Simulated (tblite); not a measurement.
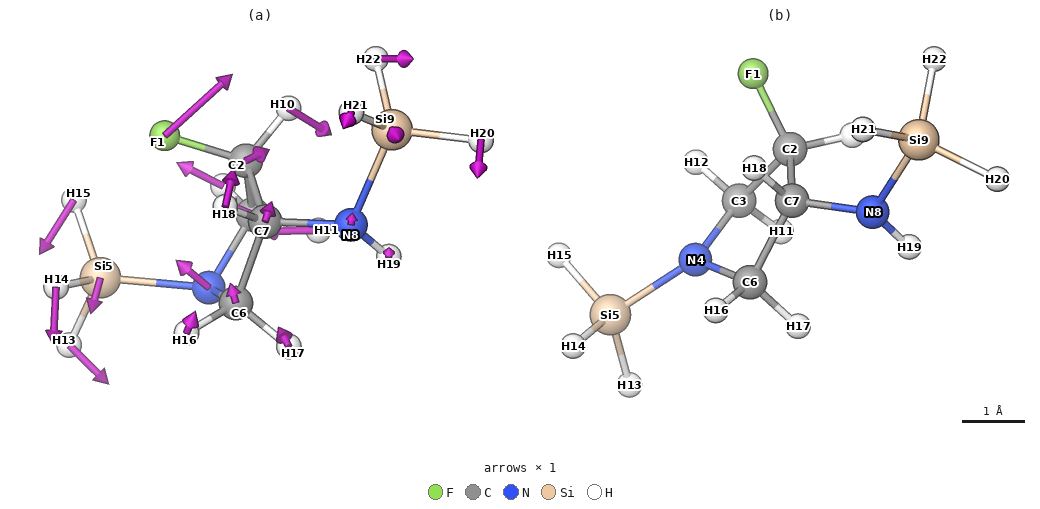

The structure of C$_{4}$H$_{13}$FN$_{2}$Si$_{2}$ before (left) and after (right) a relaxation, at one scale. The purple arrows give the displacements, at their true length.

The picture is a ball-and-stick view, seen from a free direction.

These are results of tblite, GFN2-xTB geometry optimisation, gas phase, not measurements. 

Question: Describe what moved and what it gained.

Answer: After 147 geometry steps the energy has fallen by 16.3 kcal/mol. The atom that moves furthest after the best rigid fit is F1 (1.53 Å). By element the largest moves are F 1.53 Å, H 1.11 Å, N 0.77 Å, Si 0.62 Å, C 0.60 Å. Near-neighbour distances that change, for instance: N8–Si9 1.776 → 1.723 Å, N4–Si5 1.767 → 1.714 Å, C6–H16 1.127 → 1.088 Å, C2–C7 1.514 → 1.548 Å. Bond angles that change, for instance: C3–N4–Si5 112.9° → 124.7°, Si5–N4–C6 114.0° → 125.6°, N4–Si5–H15 113.9° → 105.2°. Among other motions, torsion angles change about C2–C7 by about 35°, C2–C3 by about 30°, C6–C7 by about 30°. Cost: 1.4 s on 1 thread of Arm Neoverse V1 (shared host).
